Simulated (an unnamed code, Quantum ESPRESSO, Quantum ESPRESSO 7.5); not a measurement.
# Band edges of honeycomb SiGe, 1 layer under strain

How do the band edges of honeycomb SiGe, 1 layer move against the vacuum when the sheet is stretched?

Main program and level: Quantum ESPRESSO 7.5; plane-wave DFT, PBE, GBRV ultrasoft pseudopotentials (geometry by the unnamed code with PAW datasets; geometry under PBE).

### Step 1. The starting structure

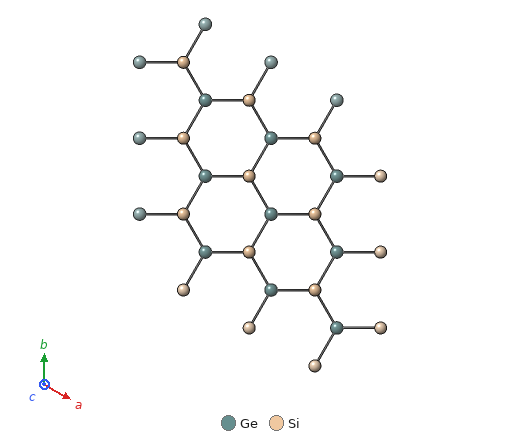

The starting structure, seen from above (germanium teal, silicon light orange). 3×3×1 cells are drawn. Some periodic images of atoms are drawn too.

The cell holds 2 atoms: 1 Ge and 1 Si. Cell: a = 3.950 Å, b = 3.950 Å, c = 15.580 Å, α = 90.0°, β = 90.0°, γ = 120.0°. It derives from SiGe. Vacuum lies along c.

This sheet is a model structure: its symmetry is held, and its stability is not tested here.

### Step 2. Geometry from the unnamed code

The geometry comes first, from a plane-wave PAW code, so that the later runs on this slab share one structure.

File input.yaml:

```yaml
crystal:
  lattice:
    - [3.95, 0.0, 0.0]
    - [-1.975, 3.4208003449, 0.0]
    - [0.0, 0.0, 15.58]
  atoms:
    - { symbol: Ge, position: [0.6666666667, 0.3333333333, 0.4813863928] }
    - { symbol: Si, position: [0.3333333333, 0.6666666667, 0.5186136072] }
kpoints:
  mp_grid: { grid: [12, 12, 1] }
hamiltonian:
  xc: pbe
scf:
  occupations: { method: fermi_dirac, width: 0.05 }
  convergence: { dr2_threshold: 1.0e-08 }
efield:
  axis: 3
  dipole_correction: true
  ramp_position: 0.97
  ramp_width: 0.04
relax:
  f_tol: 0.01
  cell: { fix: [c, alpha, beta] }
output:
  write_potential: true
  write_density: true
  volumetric_format: npy
```

Command:

```bash
$ dft run input.yaml --threads 2 --pin off --max-ram 4096MiB --backend cpu --events-out ev --progress --plain --runs-dir out
```

Numbers of over 12 decimals in the logs are rounded to 6 here.

Log:

```text
Warning: relax.cell: scf.convergence.dr2_threshold = 1e-8 eV is looser than the 2e-10 eV advised for a relaxation that steers and ends on the stress (1e-10 eV for each atom of the cell: 2). What an SCF threshold leaves in a stress goes as its square root, and in the free energy as the threshold itself, and one threshold admits the most on a small cell: [figures from the program's tests cut] Set scf.convergence.dr2_threshold to 2e-10 eV or tighter. The threshold is an SCF's pass mark: one that does not reach it within its budget of iterations ends unconverged, or closes short of it on a stop that the run arms, and scf.convergence.dr2_threshold's page says what that costs each kind of run
Engine: dft, aarch64-unknown-linux-gnu
Pseudopotentials: kind: paw
Pseudopotential: Ge, paw, valence charge 14, recommended cutoff 420 eV (normal), Ge.paw
Pseudopotential: Si, paw, valence charge 4, recommended cutoff 420 eV (normal), Si.paw
Functional definition: PBE
  parameter kappa = 0.804
  parameter beta = 0.066725
  exchange = pbe_x(kappa = kappa, mu = beta*pi^2/3)
  correlation = pbe_c(beta = beta)
Crystal: 2 atoms, lattice volume = 210.519 Å³
Basis set: ecut = 420 eV, 4145 PW (Γ), exchange–correlation on 54×54×216 points (8 copies of the dense FFT grid, shifted against one another)
Bands: 13, of which v1, the nominal top of the filled ones, is band 9 counted from 1 (8 counted from 0)
Symmetry: 6 space group operations
Space group: P3m1 (ITA 156), of the structure as read, at distance tolerance 5.9e-5 Å
k-points: 19 of 144 (time reversal used)
Non-local potential: Ge, projectors of the file, l = 0: 2, l = 1: 2, l = 2: 3, l = 3: 1
Non-local potential: Si, projectors of the file, l = 0: 2, l = 1: 2, l = 2: 2
PAW form: soft (Blöchl's): semilocal exchange-correlation on the pseudo side does not see the compensation charge
PAW one-centre angular grid: Ge, 590 points (default); XC on 64 Gauss nodes
PAW one-centre angular grid: Si, 110 points (default); XC on 64 Gauss nodes
Initial density: superposition of atomic densities (neutral atoms: chi_scale 0, normalization atom), corrected by the library's trained network
Initial wavefunctions: pseudopotential atomic-orbital guess
Functional: x = pbe(κ = 0.804, μ = 0.219515), c = pbe(β = 0.066725)
SCF iter   1: F=—  HF=-4929.618250 eV  |F-HF|=—  |Δ(HF+E_count)|=         —  Δρ=9.07e-4  dr2=3.01e-3  ethr=1.77e-3  p=-0.017 e·Å  D=-1.42e-2 V/Å  ΔV_dip=0.22 eV  dr2_dipole=2.69e-4  V_vac-E_F(+/−)=4.68/4.46 eV  ⟨swp⟩=6.8  Hψ=1702  notcnv=0
efield: sawtooth ramp at fractional position 0.9700 (set: `efield.ramp_position`, or a place that a band, a saddle search or an elastic batch's reference lends), width 0.0400; the density the first Hamiltonian is built on has a dipole p = -0.017 e·Å; the dipole correction subtracts the counter field D = -1.42e-2 V/Å, which shifts the + side's vacuum level by +0.22 eV against the − side's; the planar-averaged density in the ramp window peaks in size at 1.6e-5 e/Å³
preconditioner: auto → LDOS  [metal: Δε(μ)=0.008 eV  Ē_g=8.456 eV  σ=0.050 eV  W_gap=0.04  n_scr=8 (ndim 8)  ℏωp=7.2 eV  f_vac=0.695  D(μ)=0.28/eV (n_scr^D=2)  β→1.0]
SCF iter   2: F=—  HF=-4929.620059 eV  |F-HF|=—  |Δ(HF+E_count)|=   1.81e-3  Δρ=5.42e-4  dr2=1.98e-3  ethr=1.67e-5  p=-0.002 e·Å  D=-2.15e-3 V/Å  ΔV_dip=0.03 eV  dr2_dipole=4.08e-4  V_vac-E_F(+/−)=4.56/4.52 eV  ⟨swp⟩=2.5  Hψ=657  notcnv=0
SCF iter   3: F=—  HF=-4929.619710 eV  |F-HF|=—  |Δ(HF+E_count)|=   3.49e-4  Δρ=2.54e-4  dr2=6.90e-4  ethr=1.10e-5  p=-0.011 e·Å  D=-9.12e-3 V/Å  ΔV_dip=0.14 eV  dr2_dipole=1.40e-4  V_vac-E_F(+/−)=4.61/4.47 eV  ⟨swp⟩=2.0  Hψ=480  notcnv=0
SCF iter   4: F=—  HF=-4929.619607 eV  |F-HF|=—  |Δ(HF+E_count)|=   1.03e-4  Δρ=6.97e-5  dr2=4.31e-5  ethr=3.83e-6  p=-0.008 e·Å  D=-7.30e-3 V/Å  ΔV_dip=0.11 eV  dr2_dipole=8.83e-6  V_vac-E_F(+/−)=4.60/4.48 eV  ⟨swp⟩=1.7  Hψ=263  notcnv=0
SCF iter   5: F=—  HF=-4929.619603 eV  |F-HF|=—  |Δ(HF+E_count)|=   3.37e-6  Δρ=1.50e-5  dr2=2.01e-6  ethr=2.40e-7  p=-0.008 e·Å  D=-6.79e-3 V/Å  ΔV_dip=0.11 eV  dr2_dipole=4.13e-7  V_vac-E_F(+/−)=4.59/4.49 eV  ⟨swp⟩=2.1  Hψ=417  notcnv=0
SCF iter   6: F=—  HF=-4929.619617 eV  |F-HF|=—  |Δ(HF+E_count)|=   1.41e-5  Δρ=4.01e-6  dr2=3.83e-8  ethr=1.12e-8  p=-0.008 e·Å  D=-6.65e-3 V/Å  ΔV_dip=0.10 eV  dr2_dipole=4.59e-10  V_vac-E_F(+/−)=4.59/4.49 eV  ⟨swp⟩=2.1  Hψ=288  notcnv=0
SCF iter   7: F=-4929.619617 eV  HF=-4929.619617 eV  |F-HF|=1.48e-8  |Δ(HF+E_count)|=   1.16e-8  Δρ=1.02e-6  dr2=2.61e-9  ethr=5.56e-11  p=-0.008 e·Å  D=-6.65e-3 V/Å  ΔV_dip=0.10 eV  dr2_dipole=5.25e-11  V_vac-E_F(+/−)=4.59/4.49 eV  ⟨swp⟩=9.2  Hψ=1516  notcnv=0
SCF 1 converged in 7 iterations: F = -4929.619617 eV  dr2 = 2.61e-9
  greatest PAW one-centre occupation: 0.998 electrons in one spin orbital (limit 2), on the Ge atom at site 0 (counted from 0), in its partial waves of l = 2
relax step   1: F+E_penalty+E_count = -4929.61961739 eV  Δ(F+E_penalty+E_count) = +0.000e0 eV  max|allowed force component| = 1.548e-2 eV/Å  Δτ_max = 0.0000 Å  P = -0.083 GPa  Ω = 210.519 Å³  fix = [c, alpha, beta]  reactions: c -0.007 GPa  (7 SCF iters, accepted)
Crystal: 2 atoms, lattice volume = 209.888 Å³
Initial density: handed on by an earlier stage of this run
Initial wavefunctions: those handed on with the density
iter 1 solved again at ethr=2.65e-7 eV; its pass at ethr=3.10e-3 eV (dr2=4.77e-5 eV) is discarded
SCF iter   1: F=—  HF=-4929.619937 eV  |F-HF|=—  |Δ(HF+E_count)|=         —  Δρ=1.04e-4  dr2=5.08e-5  ethr=2.65e-7  p=-0.008 e·Å  D=-6.65e-3 V/Å  ΔV_dip=0.10 eV  dr2_dipole=1.65e-7  V_vac-E_F(+/−)=4.60/4.50 eV  ⟨swp⟩=2.1  Hψ=1776  notcnv=0
efield: sawtooth ramp at fractional position 0.9700 (set: `efield.ramp_position`, or a place that a band, a saddle search or an elastic batch's reference lends), width 0.0400; the density the first Hamiltonian is built on has a dipole p = -0.008 e·Å; the dipole correction subtracts the counter field D = -6.65e-3 V/Å, which shifts the + side's vacuum level by +0.10 eV against the − side's; the planar-averaged density in the ramp window peaks in size at 8.6e-6 e/Å³
preconditioner: auto → LDOS  [metal: Δε(μ)=0.005 eV  Ē_g=8.480 eV  σ=0.050 eV  W_gap=0.02  n_scr=8 (ndim 8)  ℏωp=7.2 eV  f_vac=0.689  D(μ)=0.28/eV (n_scr^D=2)  β→1.0]
SCF iter   2: F=—  HF=-4929.619927 eV  |F-HF|=—  |Δ(HF+E_count)|=   9.20e-6  Δρ=5.36e-5  dr2=1.20e-5  ethr=2.65e-7  p=-0.007 e·Å  D=-6.44e-3 V/Å  ΔV_dip=0.10 eV  dr2_dipole=3.26e-7  V_vac-E_F(+/−)=4.58/4.48 eV  ⟨swp⟩=2.0  Hψ=324  notcnv=0
[...]
Crystal: 2 atoms, lattice volume = 209.579 Å³
iter 1 solved again at ethr=4.65e-8 eV; its pass at ethr=3.10e-3 eV (dr2=8.37e-6 eV) is discarded
SCF iter   1: F=—  HF=-4929.620004 eV  |F-HF|=—  |Δ(HF+E_count)|=         —  Δρ=5.84e-5  dr2=9.28e-6  ethr=4.65e-8  p=-0.008 e·Å  D=-6.59e-3 V/Å  ΔV_dip=0.10 eV  dr2_dipole=3.93e-9  V_vac-E_F(+/−)=4.59/4.49 eV  ⟨swp⟩=2.8  Hψ=1803  notcnv=0
efield: sawtooth ramp at fractional position 0.9700 (set: `efield.ramp_position`, or a place that a band, a saddle search or an elastic batch's reference lends), width 0.0400; the density the first Hamiltonian is built on has a dipole p = -0.008 e·Å; the dipole correction subtracts the counter field D = -6.59e-3 V/Å, which shifts the + side's vacuum level by +0.10 eV against the − side's; the planar-averaged density in the ramp window peaks in size at 8.6e-6 e/Å³
preconditioner: auto → LDOS  [metal: Δε(μ)=0.005 eV  Ē_g=8.487 eV  σ=0.050 eV  W_gap=0.02  n_scr=8 (ndim 8)  ℏωp=7.3 eV  f_vac=0.689  D(μ)=0.28/eV (n_scr^D=2)  β→1.0]
SCF iter   2: F=—  HF=-4929.620010 eV  |F-HF|=—  |Δ(HF+E_count)|=   5.07e-6  Δρ=2.44e-5  dr2=2.09e-6  ethr=4.65e-8  p=-0.008 e·Å  D=-6.55e-3 V/Å  ΔV_dip=0.10 eV  dr2_dipole=3.42e-9  V_vac-E_F(+/−)=4.59/4.48 eV  ⟨swp⟩=3.0  Hψ=434  notcnv=0
SCF iter   3: F=—  HF=-4929.620009 eV  |F-HF|=—  |Δ(HF+E_count)|=   5.31e-7  Δρ=3.71e-6  dr2=7.48e-8  ethr=1.16e-8  p=-0.008 e·Å  D=-6.54e-3 V/Å  ΔV_dip=0.10 eV  dr2_dipole=1.00e-8  V_vac-E_F(+/−)=4.59/4.48 eV  ⟨swp⟩=2.0  Hψ=324  notcnv=0
SCF iter   4: F=—  HF=-4929.620009 eV  |F-HF|=—  |Δ(HF+E_count)|=  3.66e-10  Δρ=1.80e-6  dr2=3.40e-8  ethr=5.56e-11  p=-0.008 e·Å  D=-6.58e-3 V/Å  ΔV_dip=0.10 eV  dr2_dipole=6.76e-9  V_vac-E_F(+/−)=4.59/4.48 eV  ⟨swp⟩=9.5  Hψ=1503  notcnv=0
SCF iter   5: F=-4929.620009 eV  HF=-4929.620009 eV  |F-HF|=1.02e-9  |Δ(HF+E_count)|=   1.38e-9  Δρ=4.71e-7  dr2=1.73e-9  ethr=5.56e-11  p=-0.008 e·Å  D=-6.56e-3 V/Å  ΔV_dip=0.10 eV  dr2_dipole=2.90e-10  V_vac-E_F(+/−)=4.59/4.48 eV  ⟨swp⟩=6.9  Hψ=1397  notcnv=0
SCF 3 converged in 5 iterations: F = -4929.620009 eV  dr2 = 1.73e-9
relax step   3: F+E_penalty+E_count = -4929.62000897 eV  Δ(F+E_penalty+E_count) = -7.075e-5 eV  max|allowed force component| = 3.064e-3 eV/Å  Δτ_max = 0.0011 Å  P = -0.001 GPa  Ω = 209.579 Å³  energy of the carried Pulay correction = +2.904e-5 eV  fix = [c, alpha, beta]  reactions: c -0.001 GPa  (5 SCF iters, accepted)
Initial wavefunctions: pseudopotential atomic-orbital guess (no wavefunctions were taken with the density)
iter 1 solved again at ethr=5.80e-7 eV; its pass at ethr=3.10e-3 eV (dr2=1.04e-4 eV) is discarded
SCF iter   1: F=—  HF=-4929.619957 eV  |F-HF|=—  |Δ(HF+E_count)|=         —  Δρ=1.64e-6  dr2=2.01e-9  ethr=5.80e-7  p=-0.008 e·Å  D=-6.56e-3 V/Å  ΔV_dip=0.10 eV  dr2_dipole=1.10e-10  V_vac-E_F(+/−)=4.59/4.48 eV  ⟨swp⟩=3.6  Hψ=2450  notcnv=0
efield: sawtooth ramp at fractional position 0.9700 (set: `efield.ramp_position`, or a place that a band, a saddle search or an elastic batch's reference lends), width 0.0400; the density the first Hamiltonian is built on has a dipole p = -0.008 e·Å; the dipole correction subtracts the counter field D = -6.56e-3 V/Å, which shifts the + side's vacuum level by +0.10 eV against the − side's; the planar-averaged density in the ramp window peaks in size at 8.6e-6 e/Å³
eigensolver tolerance schedule: the retry pair's looser diagonalisation over-reported the residual by 51917.13 of it (diagonalisation noise at an unbounded share of the residual, at the tolerance the schedule requests for it); recorded, not acted on — ethr = c·dr2/N_el stays at c = 1.0e-1
preconditioner: auto → LDOS  [metal: Δε(μ)=0.005 eV  Ē_g=8.486 eV  σ=0.050 eV  W_gap=0.02  n_scr=8 (ndim 8)  ℏωp=7.3 eV  f_vac=0.689  D(μ)=0.28/eV (n_scr^D=2)  β→1.0]
SCF iter   2: F=—  HF=-4929.619981 eV  |F-HF|=—  |Δ(HF+E_count)|=   2.38e-5  Δρ=1.06e-6  dr2=2.67e-9  ethr=1.12e-11  p=-0.008 e·Å  D=-6.56e-3 V/Å  ΔV_dip=0.10 eV  dr2_dipole=8.99e-11  V_vac-E_F(+/−)=4.59/4.48 eV  ⟨swp⟩=13.5  Hψ=2086  notcnv=0
SCF iter   3: F=-4929.619981 eV  HF=-4929.619981 eV  |F-HF|=4.49e-10  |Δ(HF+E_count)|=  6.99e-10  Δρ=3.78e-7  dr2=4.19e-10  ethr=1.12e-11  p=-0.008 e·Å  D=-6.56e-3 V/Å  ΔV_dip=0.10 eV  dr2_dipole=2.19e-11  V_vac-E_F(+/−)=4.59/4.48 eV  ⟨swp⟩=6.0  Hψ=1457  notcnv=0
SCF 4 converged in 3 iterations: F = -4929.619981 eV  dr2 = 4.19e-10
relax step   4: F+E_penalty+E_count = -4929.61998114 eV  Δ(F+E_penalty+E_count) = +2.784e-5 eV  max|allowed force component| = 3.066e-3 eV/Å  Δτ_max = 0.0000 Å  P = -0.001 GPa  Ω = 209.579 Å³  fix = [c, alpha, beta]  reactions: c -0.001 GPa  stress off target by 1.08e-3 GPa on what of the cell is left free  SCF on the basis re-selected at this cell (its energy is not comparable with the rows above)  (3 SCF iters)
basis re-selected at this cell: Δ(F+E_penalty+E_count) = +2.784e-5 eV, ΔP = -0.000 GPa vs the last step (what re-selecting the basis moved, of the pressure what is left beyond the Pulay correction that the steps carried, after the strain that the cell walked since its last selection, with what the two solves' SCF thresholds leave and, on support functions, any second-order correction that the steps lacked; it is no m [...]
SCF converged after 3 iterations
Free energy (F): -4929.619981 eV
Harris-Foulkes:  -4929.619981 eV  (|F-HF|=4.49e-10)
Internal energy: -4929.618051 eV  (E = F + TS)
E sigma→0 (E₀):  -4929.619016 eV
Entropy (-TS):   -0.001931 eV (-0.965 meV/atom)
Fermi energy:    -2.092565 eV
Dipole field:    D = -0.006556 V/Å  (p = -0.007593 e·Å, saw-weighted, corrected)
Work function:   Φ+ = 4.5868 eV   Φ− = 4.4847 eV
Levels:          The Fermi level and band energies are counted from a zero that moves with the ramp; work functions are not
--- Per-component energies (eV) ---
  E_band       = -320.804783
  E_kinetic    = 148.764450
  E_local      = -6913.710092  (includes V_loc(G=0)·N_el)
  E_nonlocal   = 443.994543
  E_hartree    = 3211.442109
  E_xc         = -128.974876
  E_vxc        = -108.798234  (∫ρ·V_xc dr)
  E_paw        = -2531.673910  (= ΣΔE_a)
  E_vpaw       = -313.940413  (= ΣTr[D̂ρ^β])
  E_aug_tail   = 0.000328  (compensation charges beyond the density's cutoff)
  E_efield     = 0.000025  (sawtooth field / dipole correction)
  E_vefield    = -0.000568  (∫n·V_field dr)
  E_ewald      = 840.539373
  E_smearing   = -0.001931  (= −TS)
  E_closure    = -0.000000  (closes the sum)
  Σ components = -4929.619981   (vs F -4929.619981, Δ=0.00e0)
--- Forces (eV/Å), atoms counted from 1 ---
  atom   1  Ge    -0.00000000     0.00000000     0.00306173
  atom   2  Si     0.00000000    -0.00000000    -0.00306959
  max |Σ_I F_I| component: 7.86e-6 eV/Å
--- Stress (GPa, compression-positive) ---
       -0.001083       0.000000      -0.000000
        0.000000      -0.001083      -0.000000
       -0.000000      -0.000000      -0.001222
  P = ⅓ Tr σ = -0.0011 GPa (-0.011 kbar)
--- Band table (eV; the first three rows and the last of 19) ---
  k-point 0: bands = [... 5 lower, -13.3489, -5.3478, -2.9360, -2.9360, -0.9713, 0.3410, 1.3749, 1.3749]
  k-point 1: bands = [... 5 lower, -13.2707, -5.3364, -3.6782, -3.0907, -0.3203, 0.3890, 1.3556, 1.6742]
  k-point 2: bands = [... 5 lower, -13.0379, -5.6343, -4.4876, -3.4459, 0.0071, 0.4674, 1.9729, 2.4494]
  k-point 18: bands = [... 5 lower, -10.5963, -9.6970, -6.2265, -2.0950, -2.0901, 2.1409, 3.9428, 4.3981]
--- Relaxed structure (3 steps of the walk, 3 accepted, 1 SCFs on fresh bases) ---
  F+E_penalty+E_count = -4929.61998114 eV   max|allowed force component| = 3.066e-3 eV/Å   (the final SCF, on the basis selected at the relaxed cell)
  cell:  # Å, volume = 209.5794 Å³
    - [3.941171, 0, 0]
    - [-1.970585, 3.413154, 0]
    - [0, 0, 15.58]
  atoms:
    - { symbol: Ge, position: [0.666667, 0.333333, 0.481396] }
    - { symbol: Si, position: [0.333333, 0.666667, 0.518604] }
```

The job ended after 9.7 s (2 threads of Arm Neoverse V1, shared host; peak memory 0.41 GiB).

The steps of the relaxation:

```csv
step,energy less that of the first step (eV),largest force component (eV/Å),pressure (GPa),volume (Å³)
1,0.0000,0.0155,-0.08,210.52
2,-0.0003,0.0130,-0.03,209.89
3,-0.0004,0.0031,0.00,209.58
4*,-0.0004,0.0031,0.00,209.58
```

Relaxation steps marked * repeat the geometry before them on a plane-wave basis chosen anew for their cell, so energy and pressure can jump there.

Forces are held to the 6 operations that the run works with; a distortion that breaks them can't arise in this run.

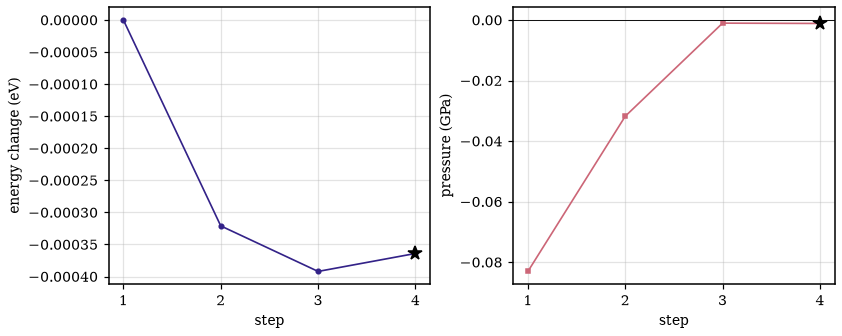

Energy and pressure along the relaxation. Stars mark steps on a basis chosen anew.

```csv
cell as run,before,after,change
a (Å),3.950,3.941,-0.2 %
b (Å),3.950,3.941,-0.2 %
```

The relaxed structure:

```cif
data_structure
_symmetry_space_group_name_H-M 'P 1'
_symmetry_Int_Tables_number 1
_cell_length_a 3.9412
_cell_length_b 3.9412
_cell_length_c 15.5800
_cell_angle_alpha 90.000
_cell_angle_beta 90.000
_cell_angle_gamma 120.000
_cell_volume 209.58
loop_
_atom_site_label
_atom_site_type_symbol
_atom_site_fract_x
_atom_site_fract_y
_atom_site_fract_z
_atom_site_occupancy
Ge1 Ge 0.66667 0.33333 0.48140 1
Si2 Si 0.33333 0.66667 0.51860 1
```

This step gave:

| Quantity | Value |
| --- | --- |
| free energy | -4929.6200 eV |
| energy at zero smearing | -4929.6190 eV |
| smearing term TS | 0.001931 eV |
| Fermi energy | -2.093 eV |
| gap by band count | 0.004852 eV |
| symmetry operations | 6 |
| work function of the upper face | 4.587 eV |
| work function of the lower face | 4.485 eV |
| dipole along the normal | -0.007593 e·Å |

(Part 1 of 3 ends here.)

[Logs are printed without paths, hosts, clocks, repeated set-up lines and the standing remarks that a program may print on its own settings, such as how far it seeks lower states.]

[Hosts, paths, dates, database ids (printed as entryN), source tags and the programs' standing remarks are cut or masked in the printed files.]

[Maps of the electrostatic potential energy from the unnamed code leave out the sawtooth potential of an applied field or a dipole correction, so their vacuum need not be flat; planar profiles and work functions include it.]
